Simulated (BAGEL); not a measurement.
**GaBH3ClO (SMILES O[B](Cl)[GaH2]): HF/3-21G (density fitting with qzvpp-jkfit)**

What is the vertical ionisation energy of GaBH3ClO at HF/3-21G (density fitting with qzvpp-jkfit)? 

The calculation is run with BAGEL 1.2.2.

10 further runs of the same task are left out: 5 that didn't finish, 5 set aside as unsound or not needed.

### Step 1. The molecule

GaBH3ClO has 7 atoms, charge 0, and is taken as a singlet. SMILES: `O[B](Cl)[GaH2]`. The coordinates come from a PBE0-D4/def2-TZVP relaxation. This is one conformer, not always the lowest.

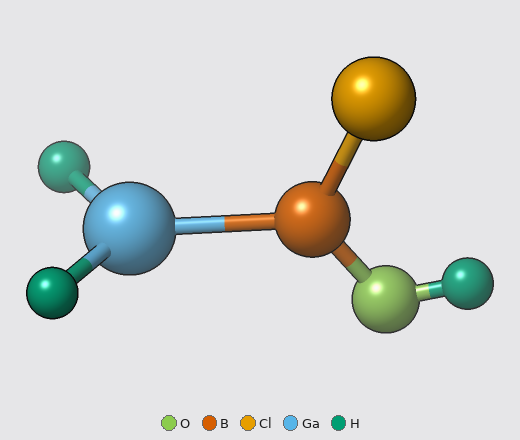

Viewed from a chosen angle; oxygen green, boron orange, chlorine amber, gallium blue, hydrogen teal.

### Step 2. The energy at HF/3-21G (density fitting with qzvpp-jkfit)

File calc.json:

```json
{ "bagel": [

{
  "title": "molecule",
  "basis": "3-21g",
  "df_basis": "qzvpp-jkfit",
  "angstrom": true,
  "geometry": [
    { "atom": "O", "xyz": [   -0.845500,   -1.229100,    0.927100 ] },
    { "atom": "B", "xyz": [   -0.031900,   -0.664900,    0.017900 ] },
    { "atom": "Cl", "xyz": [    0.899000,   -1.736200,   -1.070500 ] },
    { "atom": "Ga", "xyz": [    0.202400,    1.406200,   -0.190800 ] },
    { "atom": "H", "xyz": [   -0.850900,   -2.194300,    0.905900 ] },
    { "atom": "H", "xyz": [   -0.691300,    2.232500,   -1.186100 ] },
    { "atom": "H", "xyz": [    1.318000,    2.185900,    0.596500 ] }
  ]
},
{ "title": "hf" },
{ "title": "print", "file": "orbitals.molden", "orbitals": true }

]}
```

Command:

```console
$ BAGEL_NUM_THREADS=1 BAGEL calc.json > calc.out
```

The program printed:

```text
* using 1 threads per process

  ===============================================================
  ===============================================================

  *** Geometry ***

  { "atom" : "O", "xyz" : [     -1.597763,     -2.322662,      1.751965 ] },
  { "atom" : "B", "xyz" : [     -0.060282,     -1.256479,      0.033826 ] },
  { "atom" : "Cl", "xyz" : [      1.698864,     -3.280942,     -2.022952 ] },
  { "atom" : "Ga", "xyz" : [      0.382481,      2.657333,     -0.360560 ] },
  { "atom" : "H", "xyz" : [     -1.607968,     -4.146626,      1.711903 ] },
  { "atom" : "H", "xyz" : [     -1.306368,      4.218814,     -2.241404 ] },
  { "atom" : "H", "xyz" : [      2.490659,      4.130752,      1.127222 ] },

  Number of auxiliary basis functions:      600

  Since a DF basis is specified, we compute 2- and 3-index integrals:
    o Being stored without compression. Storage requirement is 0.017 GB

  Number of basis functions:       59
  Number of electrons      :       64

    * METHOD: MOLECULE                             0.50

  *** RHF ***

  === Nuclear Repulsion ===
   275.8526528293

      * DIIS with orbital gradients will be used.

  === RHF iteration (3-21g) ===
      0      -2471.81396919          0.01868470           0.12
      1      -2471.89569526          0.01139511           0.12
      2      -2471.92329124          0.00136488           0.12
      3      -2471.92451630          0.00029551           0.12
      4      -2471.92458653          0.00008137           0.12
      5      -2471.92459344          0.00001628           0.12
      6      -2471.92459375          0.00000438           0.12
      7      -2471.92459377          0.00000116           0.12
      8      -2471.92459377          0.00000038           0.12
      9      -2471.92459377          0.00000015           0.12
     10      -2471.92459377          0.00000006           0.12
     11      -2471.92459377          0.00000002           0.12
     12      -2471.92459377          0.00000000           0.12
    * SCF iteration converged.

    * Permanent dipole moment:
           (    0.389283,     0.305724,    -0.433924) a.u.

    * METHOD: HF                                   1.86

    * METHOD: PRINT                                0.02

  ===============================================================
```

Wall time 2.5 s (1 thread of Arm Neoverse N1, shared host); peak memory 0.12 GiB.

### Step 3. The doublet cation at the same level

File job.json:

```json
{ "bagel" : [

{
  "title" : "molecule",
  "basis" : "3-21g",
  "df_basis" : "qzvpp-jkfit",
  "angstrom" : true,
  "geometry" : [
    { "atom" : "O", "xyz" : [      -0.845500,      -1.229100,       0.927100 ] },
    { "atom" : "B", "xyz" : [      -0.031900,      -0.664900,       0.017900 ] },
    { "atom" : "Cl", "xyz" : [       0.899000,      -1.736200,      -1.070500 ] },
    { "atom" : "Ga", "xyz" : [       0.202400,       1.406200,      -0.190800 ] },
    { "atom" : "H", "xyz" : [      -0.850900,      -2.194300,       0.905900 ] },
    { "atom" : "H", "xyz" : [      -0.691300,       2.232500,      -1.186100 ] },
    { "atom" : "H", "xyz" : [       1.318000,       2.185900,       0.596500 ] }
  ]
},

{ "title" : "uhf", "charge" : 1, "nopen" : 1 },

{ "title" : "print", "file" : "orbitals.molden", "orbitals" : true }

]}
```

Command:

```console
$ BAGEL_NUM_THREADS=1 BAGEL job.json > job.out
```

The program printed:

```text
* using 1 threads per process

  ===============================================================
  ===============================================================

  *** Geometry ***

  { "atom" : "O", "xyz" : [     -1.597763,     -2.322662,      1.751965 ] },
  { "atom" : "B", "xyz" : [     -0.060282,     -1.256479,      0.033826 ] },
  { "atom" : "Cl", "xyz" : [      1.698864,     -3.280942,     -2.022952 ] },
  { "atom" : "Ga", "xyz" : [      0.382481,      2.657333,     -0.360560 ] },
  { "atom" : "H", "xyz" : [     -1.607968,     -4.146626,      1.711903 ] },
  { "atom" : "H", "xyz" : [     -1.306368,      4.218814,     -2.241404 ] },
  { "atom" : "H", "xyz" : [      2.490659,      4.130752,      1.127222 ] },

  Number of auxiliary basis functions:      600

  Since a DF basis is specified, we compute 2- and 3-index integrals:
    o Being stored without compression. Storage requirement is 0.017 GB

  Number of basis functions:       59
  Number of electrons      :       64

    * METHOD: MOLECULE                             0.50

  *** Open-shell HF ***

  === Nuclear Repulsion ===
   275.8526528293

      * DIIS with orbital gradients will be used.

  === UHF iteration (3-21g) ===
      0      -2471.42609926          0.03827008           0.24
      1      -2471.53136764          0.02615340           0.23
      2      -2471.55728086          0.01705773           0.23
      3      -2471.57276446          0.00112763           0.23
      4      -2471.57323862          0.00054262           0.23
      5      -2471.57335051          0.00016242           0.23
      6      -2471.57337110          0.00004976           0.23
      7      -2471.57337579          0.00002090           0.24
      8      -2471.57337749          0.00000975           0.23
      9      -2471.57337835          0.00000536           0.24
     10      -2471.57337862          0.00000229           0.24
     11      -2471.57337867          0.00000099           0.24
     12      -2471.57337869          0.00000036           0.23
     13      -2471.57337869          0.00000019           0.23
     14      -2471.57337869          0.00000013           0.23
     15      -2471.57337869          0.00000006           0.23
     16      -2471.57337869          0.00000004           0.23
     17      -2471.57337869          0.00000002           0.23
     18      -2471.57337869          0.00000002           0.23
     19      -2471.57337869          0.00000001           0.23
    * SCF iteration converged.

    * S^2 (UHF) is 0.7673

    * Permanent dipole moment:
           (    0.330433,     0.012778,    -0.375311) a.u.

    * METHOD: UHF                                  5.01

    * METHOD: PRINT                                0.02

  ===============================================================
```

Run time: 5.7 s. Hardware: 1 thread of Arm Neoverse N1, shared host; peak memory 0.12 GiB.

### Step 4. What came out

At HF/3-21G (density fitting with qzvpp-jkfit):

```
                                          quantity           value
                    singlet GaBH3ClO: total energy  -2471.92459 Eh
                   singlet GaBH3ClO: dipole moment          1.67 D
                     singlet GaBH3ClO: HOMO energy       -10.44 eV
                     singlet GaBH3ClO: LUMO energy         1.00 eV
                   singlet GaBH3ClO: HOMO–LUMO gap        11.44 eV
                      doublet cation: total energy  -2471.57338 Eh
                              doublet cation: ⟨S²⟩           0.767
vertical ionisation energy (to the doublet cation)        9.557 eV
```

**Reading.** Removing an electron at fixed nuclei costs 9.56 eV (922 kJ/mol). The negative HOMO energy of the first species, 10.44 eV, lies 0.88 eV above that difference.
